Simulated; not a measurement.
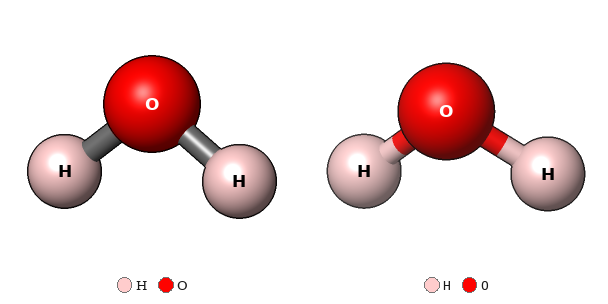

Figure made from data computed with an electronic-structure code.

Both panels show the same species.

Give the formula.

Answer. H₂O, 3 atoms: 2 hydrogen and 1 oxygen.

Which point group does it belong to?

Answer. C2v.

How many bonds of each kind are drawn?

Answer. 2 O–H. Sticks follow a distance rule.

Cost: a run of the PBE0-D4/def2-TZVP relaxation behind this (3 atoms in its input) took 0.3 s (wall time) on 4 threads of AMD EPYC 9R45. The host was shared with other jobs. The program was a development build.
